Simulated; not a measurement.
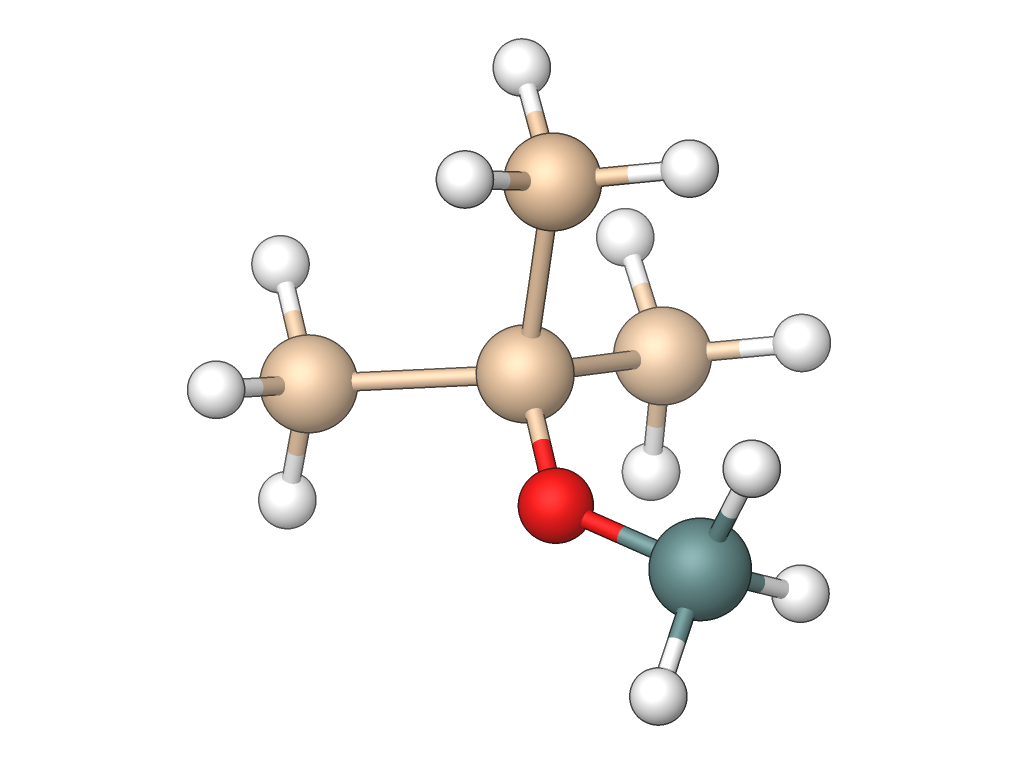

Rendered structure (ball-and-stick style). Colours: germanium teal, oxygen red, silicon light orange, hydrogen white.

The computed structure is the end point of a PBE0-D4/def2-TZVP optimisation.

What is the molecular formula?

Answer. GeH₁₂OSi₄, 18 atoms: 1 germanium, 12 hydrogen, 1 oxygen and 4 silicon.

How many bonds of each kind are drawn?

Answer. 9 Si–H, 3 Ge–H, 3 Si–Si, 1 Ge–O, 1 O–Si. Sticks follow a distance rule.

More results for the same structure follow; atom numbers are the same in all pictures, views and colours differ.

**Electronic properties**

Properties computed with RKS PBE0-D4/def2-TZVPP.

Give the HOMO–LUMO gap at this level.

Answer. 6.26 eV.

Estimate the HOMO energy (Kohn–Sham orbital).

Answer. −7.36 eV.

Give the dispersion correction at this level.

Answer. −48.2 kJ/mol.

**Dipole moment**

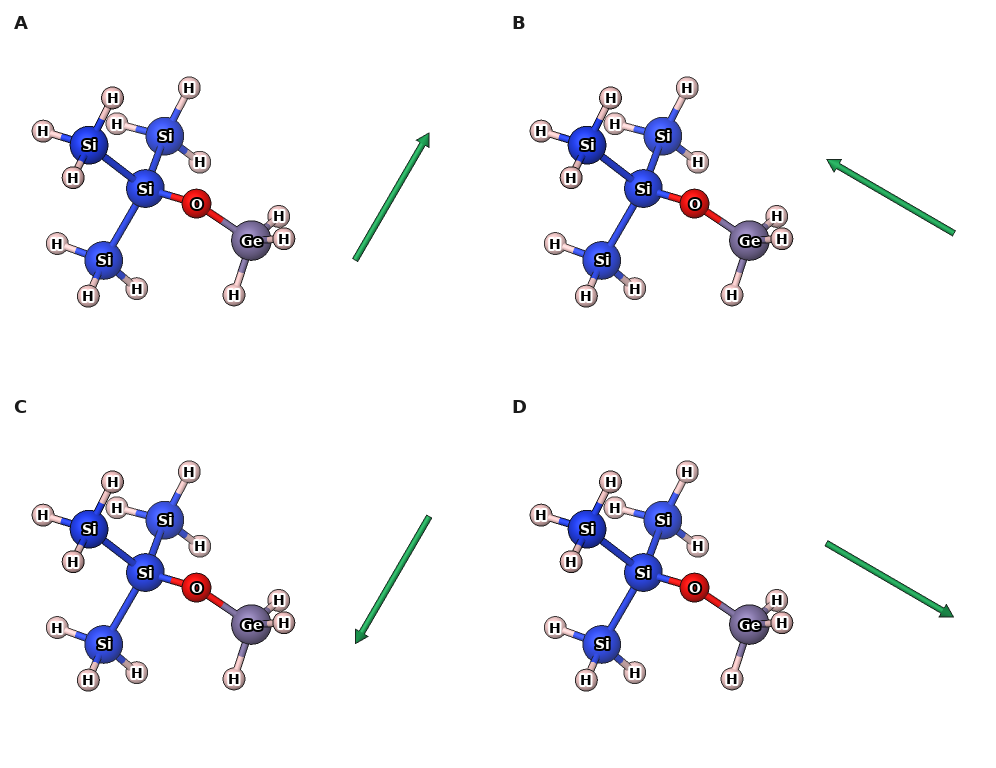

The same molecule four times, each with an arrow. Properties computed with RKS PBE0-D4/def2-TZVP.

Which arrow points along the dipole moment, from the negative to the positive end?

Answer. D. The dipole moment is 1.47 D.

**Charges**

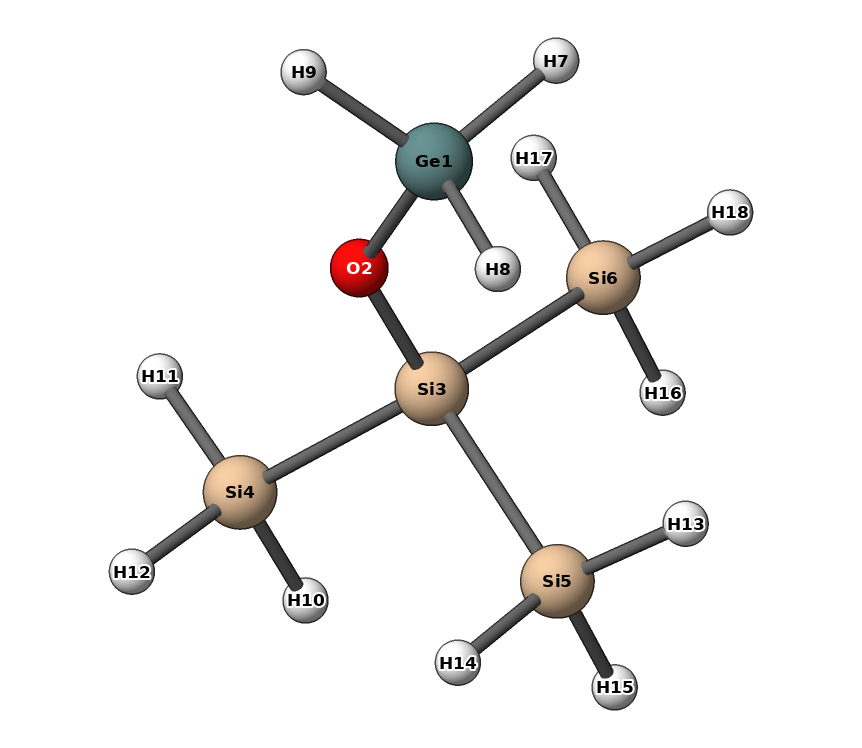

The questions are on Mulliken charges. Level of theory: RKS PBE0-D4/def2-TZVP.

Which atom carries the highest charge (most positive or least negative)?

Answer. Si3 (0.34 e).

And the lowest?

Answer. O2 (−0.47 e).

List the Mulliken charges.

```
atom  value (e)
 Ge1       0.23
  O2      −0.47
 Si3       0.34
 Si4      −0.01
 Si5      −0.04
 Si6      −0.03
  H7       0.01
  H8       0.01
  H9       0.02
 H10      −0.01
 H11      −0.01
 H12      −0.01
 H13      −0.01
 H14      −0.01
 H15       0.00
 H16       0.00
 H17      −0.01
 H18      −0.01
```

Mulliken values depend strongly on the basis set and can even reverse the polarity of a bond.

Wall times with 18 atoms in the input: PBE0-D4/def2-TZVPP, 2.3 s; PBE0-D4/def2-TZVP relaxation, 5.5 s; PBE0-D4/def2-TZVP vibrational analysis, 86 s. They ran on one NVIDIA H100 GPU, with 4 threads of AMD EPYC 7R13. Launch command: `dft run in.yaml --threads 4 --pin off --events-out ev --progress --plain --max-ram 41984MiB --backend cuda --devices 0, --max-vram 37GiB`. The times give a sense of scale, and aren't a controlled comparison. The hosts and some GPUs were shared with other jobs. The program was a development build.
